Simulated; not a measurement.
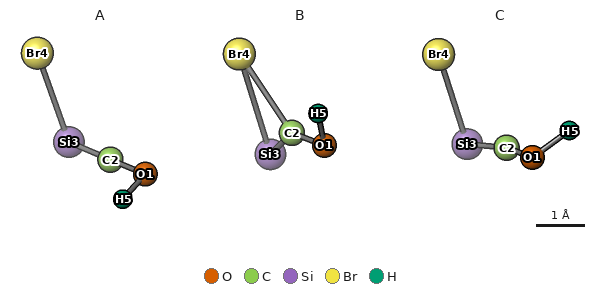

3 geometries from a converged minimum-energy path of CHBrOSi, shuffled. Style: ball-and-stick. Shown from a free direction.

Level of theory: RKS PBE0-D4/def2-SVP. Run with 5 movable images; climbing image; force threshold 0.05 eV/Å; iteration limit 60; starting path by image-dependent pair potential.

Which of them lies highest in energy?

B. In order along the path, whose images run from 0 to 6: C (image 1, +5.6 kJ/mol), B (image 3, +41.2 kJ/mol), A (image 6, 0.0 kJ/mol). The motion is a rotation about the O1–C2 bond by about 90°, with a turn of about 85° about C2–Si3. No bond forms or breaks between the ends. Among the angles between lasting bonds that change up to the highest image: C2–Si3–Br4 82.8° → 46.8°, O1–C2–Si3 174.1° → 148.8°.

The run took roughly 5 core-minutes on a shared host.
